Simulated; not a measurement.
**P₂F (sextet): inputs that go wrong**

2 inputs are run for P₂F (sextet) as typed; the log has to tell whether the result can be used and what must change.

Program: an electronic-structure code, Gaussian basis. Level of theory: the settings change from run to run. These are calculated values, not measurements.

33 further runs of the same task are left out: 11 for a known fault of the program, 10 that didn't finish, 12 set aside as unsound or not needed.

## 1. The geometry

The geometry is a PBE0/def2-TZVP stationary point (not a proven minimum) of the parent state, kept for this charge and spin.

3 atoms, charge 0, spin multiplicity 6.

Atoms are counted from 1 here; the program's logs count them from 0.

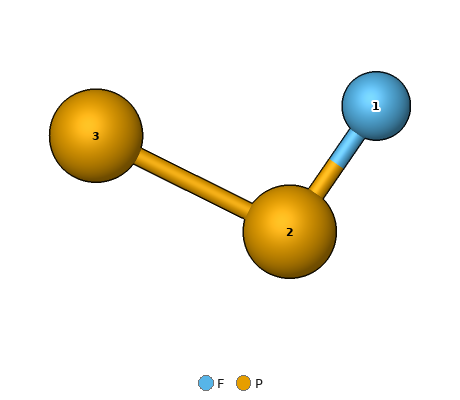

The structure; fluorine blue, phosphorus amber; atoms are numbered from 1 in the order of the file.

## 2. Try 1

in.yaml

```yaml
crystal:
  periodic: [false, false, false]
  atoms:
    - {symbol: F, position_ang: [0.000000, -0.771205, 1.406859]}
    - {symbol: P, position_ang: [0.000000, 0.637627, 0.634340]}
    - {symbol: P, position_ang: [0.000000, -0.164593, -1.497266]}
basis:
  gaussian: {orbitals: "6-31G*"}
magnetization: {spin_polarized: false, initial_magnetization: 6}
hamiltonian: {pseudopotentials: {relativity: scalar}}
correlation: {method: bccd_t, electrons: outside_noble_gas}
scf: {lower_state_search: light}
```

Command:

```bash
> dft run in.yaml --threads 1 --pin off --events-out ev --progress --plain --max-ram 2393MiB
```

Log:

```text
Error: a molecule whose nuclei and cores have a total charge of 39 cannot have a net charge of 0 together with 6 unpaired electrons
```

Run time: 0.08 s. Hardware: 1 thread of Intel Xeon at 2.50GHz, shared host.

Diagnosis: The run was refused. The number of unpaired electrons doesn't fit the electron count. To mend it, make charge and initial_magnetization agree.

## 3. Try 2

in.yaml

```yaml
crystal:
  periodic: [false, false, false]
  atoms:
    - {symbol: F, position_ang: [0.000000, -0.771205, 1.406859]}
    - {symbol: P, position_ang: [0.000000, 0.637627, 0.634340]}
    - {symbol: P, position_ang: [0.000000, -0.164593, -1.497266]}
basis:
  gaussian: {orbitals: STO-3G, fitting: {mean_field: def2-universal-jkfit}}
magnetization: {spin_polarized: false, initial_magnetization: 5}
hamiltonian: {xc: pbe}
correlation: {method: fic_mrcisd_q, electrons: valence, active_space: {window: {electrons: 7, orbitals: 7}}}
```

The command is unchanged.

Log:

```text
Error: invalid value for `correlation.active_space`: it starts from restricted Hartree–Fock orbitals; set hamiltonian.xc: hf without magnetization.spin_polarized
```

It took 0.1 s on 1 thread of Intel Xeon at 2.50GHz, shared host.

**Diagnosis.** The run was refused. An active space is asked on a functional's orbitals. Fix: start from Hartree-Fock.

## 4. Summary

| try | level | ended | cause | time |
| --- | --- | --- | --- | --- |
| 1 | BCCD(T) on ROHF/6-31G* | refused | the number of unpaired electrons doesn't fit the electron count | 0.08 s |
| 2 | MRCISD+Q(7,7)/STO-3G | refused | an active space is asked on a functional's orbitals | 0.1 s |

2 refused.
